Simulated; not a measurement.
# Calculations on BNH3F3

### Relaxation

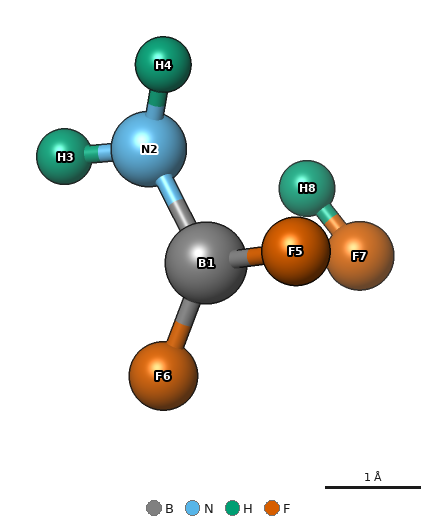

Starting structure of BNH3F3. The picture is a ball-and-stick view, seen from a free direction.

The run was meant to prepare an end point of a later path (reaction) calculation, from a guessed geometry; whether the relaxed structure still is that end point isn't judged here.

The calculation used RHF/def2-SVP.

Input file:
```yaml
crystal:
  periodic: [false, false, false]
  atoms:
    - { symbol: B, position_ang: [0.020471, -0.188358, 0.263637] }
    - { symbol: "N", position_ang: [0.01633, -0.197279, 1.738157] }
    - { symbol: H, position_ang: [-0.781864, -0.558295, 2.220632] }
    - { symbol: H, position_ang: [0.879613, -0.345834, 2.220964] }
    - { symbol: F, position_ang: [1.147745, -0.076586, -0.390468] }
    - { symbol: F, position_ang: [-1.097077, -0.353969, -0.395782] }
    - { symbol: F, position_ang: [-0.28149, 2.310443, 0.479201] }
    - { symbol: H, position_ang: [-0.249226, 2.008278, 1.337359] }
basis:
  gaussian: { orbitals: def2-SVP }
hamiltonian:
  xc: hf
relax:
  f_tol: 0.03
  max_steps: 50
output:
  orbitals: {}
```

Run as
```bash
dft run input.yaml --threads 2 --pin off --max-ram 3072MiB --backend cpu --events-out ev --progress --plain --runs-dir out
```

Q: Predict the outcome.

A: The energy falls by 0.159 eV in 8 accepted moves (10 points after the start). Largest force component: 2.2 eV/Å at the start, 0.028 eV/Å at the end. The line search rejected the trial steps at points 3, 7 of the run, counted from 0. The forces were under the threshold at step 6 (counted from 0), but the run went on from there. F7 moves most after the best rigid fit: 0.71 Å. Largest moves by element: F 0.71 Å, H 0.28 Å, B 0.23 Å, N 0.19 Å. Some distances before and after: B1–N2 1.475 → 1.409 Å.

History of the run:

```tsv
step	E − E(0), eV	largest force component, eV/Å	note
0	0.0000	2.2197	
1	-0.0450	1.9482	
2	-0.1200	0.8171	
3	-0.1035	1.6721	rejected
4	-0.1461	0.1317	
5	-0.1534	0.0764	
6	-0.1573	0.0190	
7	-0.1502	0.9738	rejected
8	-0.1579	0.2646	
9	-0.1583	0.1180	
10	-0.1591	0.0277
```

Final geometry:

```xyz
8

B     0.0481   -0.4101    0.1999
N     0.0073   -0.0984    1.5739
H    -0.8129   -0.3087    2.1078
H     0.8518   -0.1052    2.1111
F     1.1846   -0.4101   -0.4529
F    -1.0524   -0.6837   -0.4572
F    -0.3376    2.7322    1.0443
H    -0.2343    1.8823    1.3469
```

After the run, drawn alike:

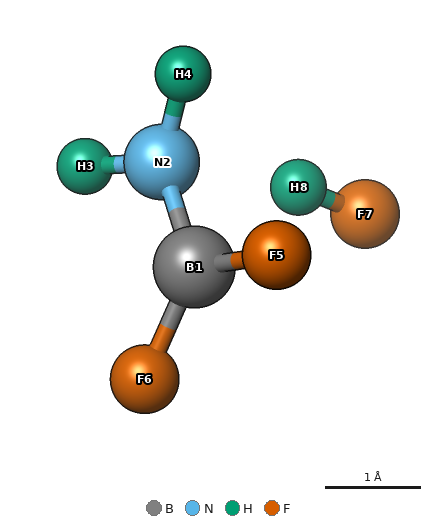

Limits of the set-up: the start holds two separate molecules, 2.3 Å apart at their closest, whose relative position is a soft coordinate and is computed without a dispersion correction; Hartree-Fock leaves out electron correlation.

### Relaxation

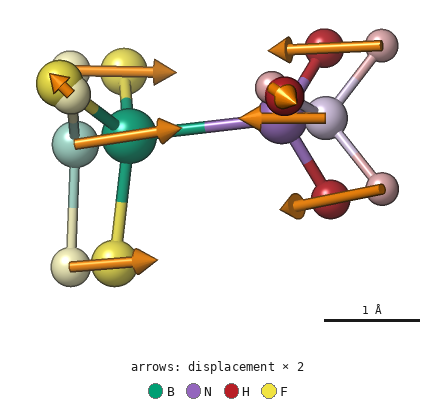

A relaxation of BNH3F3. The starting structure is drawn faded, the final one solid; orange arrows show the displacements, 2 times their true length. The two geometries are superimposed by the best rigid fit.

Style: ball-and-stick. Shown at a tilt.

The run was meant to prepare an end point of a later path (reaction) calculation, from a guessed geometry; whether the relaxed structure still is that end point isn't judged here.

These are results of an electronic-structure code, RHF/def2-SVP, not measurements.

Input
```yaml
crystal:
  periodic: [false, false, false]
  atoms:
    - { symbol: B, position_ang: [-0.046128, 0.431855, -0.520424] }
    - { symbol: "N", position_ang: [-0.017939, 0.055885, 2.192269] }
    - { symbol: H, position_ang: [-0.797355, -0.273455, 2.73505] }
    - { symbol: H, position_ang: [0.815998, -0.055036, 2.742604] }
    - { symbol: F, position_ang: [1.134596, -0.012352, -0.831019] }
    - { symbol: F, position_ang: [-1.108207, -0.254405, -0.819134] }
    - { symbol: F, position_ang: [-0.174838, 1.646909, -0.038367] }
    - { symbol: H, position_ang: [-0.151628, 1.058999, 2.012721] }
basis:
  gaussian: { orbitals: def2-SVP }
hamiltonian:
  xc: hf
relax:
  f_tol: 0.03
  max_steps: 50
```

Launched with:
```bash
dft run input.yaml --threads 2 --pin off --max-ram 3072MiB --backend cpu --events-out ev --progress --plain --runs-dir out
```

Q: Describe the change and its energy.

A: The atom that moves furthest after the best rigid fit is H3 (0.71 Å). By element the largest moves are H 0.71 Å, B 0.60 Å, F 0.57 Å, N 0.46 Å. Among the contacts that change: B1–N2 2.739 → 1.696 Å, B1–F5 1.299 → 1.355 Å, B1–F7 1.314 → 1.355 Å, N2–H8 1.028 → 1.008 Å. New bonds form, among them: B1–N2 (2.74 → 1.70 Å). Among the angles between lasting bonds that change: F5–B1–F6 120.5° → 114.3°. Over 7 accepted moves (8 points after the start) the energy falls by 15.7 kcal/mol. The largest force component goes from 1.1 to 0.025 eV/Å. The line search rejected the trial step at point 5 of the run, counted from 0. The run took 8.8 s on 2 threads of Arm Neoverse V1 (shared host), peak memory 0.15 GiB.

Limits of the set-up: Hartree-Fock leaves out electron correlation.

### Path

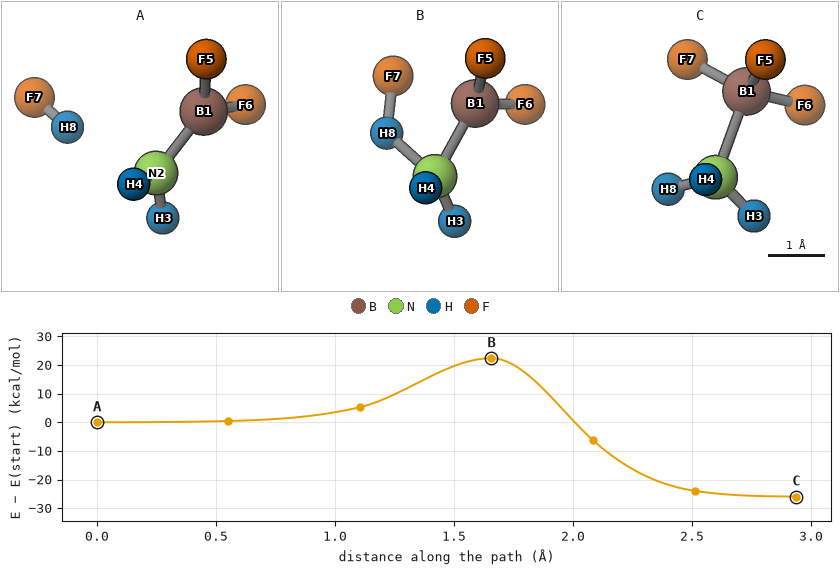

A nudged-elastic-band calculation for BNH₃F₃. Images are numbered from 0 (start) to 6 (end). Frames A to C are images 0, 3, 6. Style: ball-and-stick. Shown at a tilt.

Theory: RHF/def2-SVP. Run with 5 movable images; climbing image; force threshold 0.05 eV/Å; iteration limit 60; starting path through a guess of the saddle point.

> Read off the barrier and say what moves.

Breaking: F7–H8 (0.91 → 1.10 at the top → 2.42 Å). Forming: B1–F7 (3.28 → 1.72 at the top → 1.36 Å), N2–H8 (2.01 → 1.33 at the top → 1.01 Å). Forward barrier 22.4 kcal/mol, backward barrier 48.3 kcal/mol, with image 3 at the top; the reaction energy is −26.0 kcal/mol. The band is converged. At the top, the vibrational analysis gives one imaginary mode (1516i cm⁻¹), as a transition state must have.

Limits of the set-up: Hartree-Fock leaves out electron correlation.
